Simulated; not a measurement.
NO2Si (SMILES [N]1O[Si]O1) (doublet)

Input file:

```
crystal:
  periodic: [false, false, false]
  atoms:
    - {symbol: "N", position_ang: [0.359322, 0.855416, 0.498794]}
    - {symbol: O, position_ang: [0.449912, -0.366605, -0.040052]}
    - {symbol: O, position_ang: [-0.695958, 1.353727, -0.156934]}
    - {symbol: Si, position_ang: [-0.933436, -0.114418, -1.102149]}
basis:
  gaussian:
    orbitals: def2-TZVPD
magnetization:
  spin_polarized: true
  initial_magnetization: 1
hamiltonian:
  xc: pbe0
output:
  forces: true
  orbitals: {seedname: orbitals}
```

Command:

```sh
dft run input.yaml --threads 1 --pin off --max-ram 2610MiB --events-out events.jsonl --progress --plain --runs-dir runs
```

Geometry: PBE0-D3(BJ)/def2-SVP.

Level of theory: isolated molecule in a Gaussian basis; Kohn-Sham density functional theory, functional PBE0.

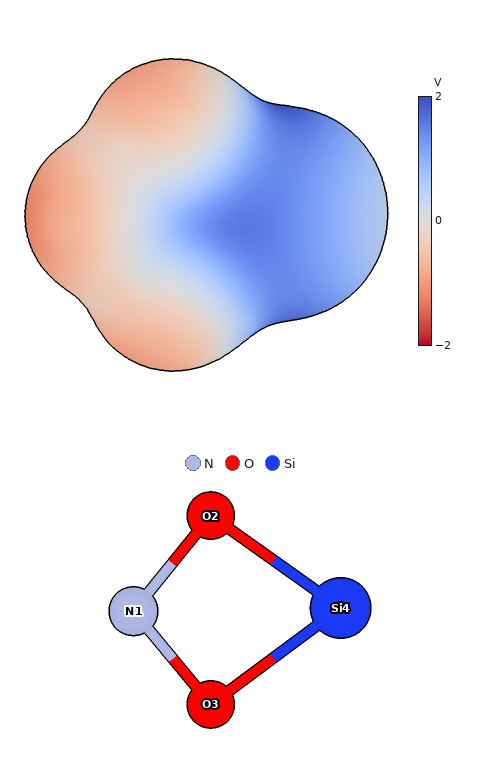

Figure 1. The electrostatic potential painted on the density surface at 0.002 e/bohr³, seen across its widest extent; red is negative and blue positive. The bare structure is drawn below in the same view.

**Where is the surface potential most negative and most positive?**

The most negative region (about −1.1 V, or −25 kcal/mol for a unit charge) lies over N1, the most positive (about +1.9 V, or +44 kcal/mol for a unit charge) over Si4. N1 is a likely acceptor of a hydrogen bond.

**How polar is the molecule by this calculation?**

Its dipole moment is 2.29 D.

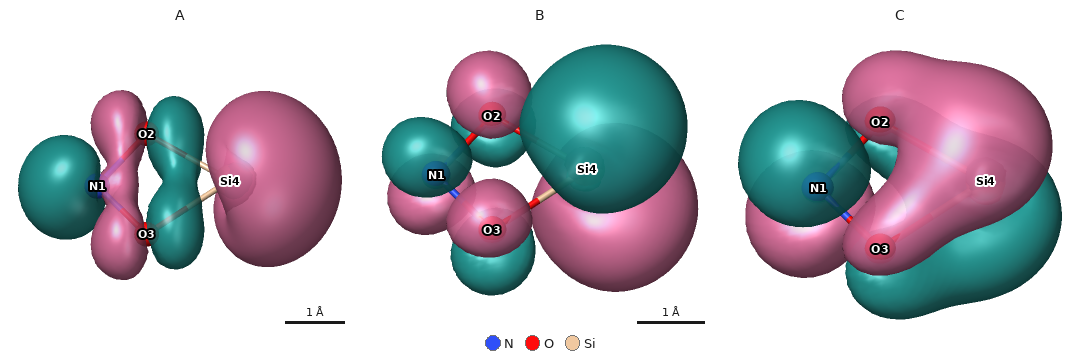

Figure 2. Three frontier orbitals at ±0.1 Å⁻³ᐟ² (teal and pink are the two phases), in no order.

**Order the three orbitals by energy and name them. All are α orbitals.**

A is the HOMO−1 (α) (−8.33 eV). By Hirshfeld shares it lies mainly on Si4 (about 55 %), N1 (about 20 %), O2 (about 15 %) and O3 (about 15 %); it is symmetric in the molecular plane (an in-plane orbital: σ, lone-pair or in-plane π type). C is the HOMO (α) (−6.89 eV). It lies mainly on N1 (about 45 %), Si4 (about 30 %), O2 (about 10 %) and O3 (about 10 %); it changes sign across the molecular plane (π type); π-bonding across O2–Si4 and O3–Si4. B is the LUMO (α) (−2.46 eV). Its weight (Hirshfeld) is mainly on Si4 (about 65 %), O2 (about 15 %), O3 (about 15 %) and N1 (about 10 %); it changes sign across the molecular plane (π type); π-antibonding (a node) across N1–O2 and N1–O3.

**What is the gap between the highest occupied and lowest empty α orbitals?**

4.43 eV between the orbital energies.

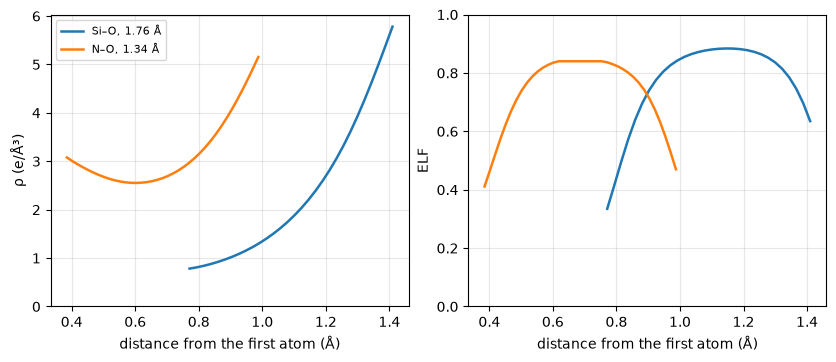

Figure 3. Electron density and ELF along straight lines between neighbouring atoms. The curves leave out the atomic cores.

**Compare the contacts.**

Si–O (1.76 Å): the density is about 0.97 e/Å³ at the midpoint; the ELF peaks at about 0.90 between the atoms; a polar covalent bond.
N–O (1.34 Å): ρ at the midpoint is about 2.6 e/Å³; the ELF peaks at about 0.85 between the atoms: a shared electron pair.

Cost: the run behind this (4 atoms in its input) took 17 s of wall time on one thread of AMD EPYC (Zen 3). The host was shared with other jobs. The program was a development build.
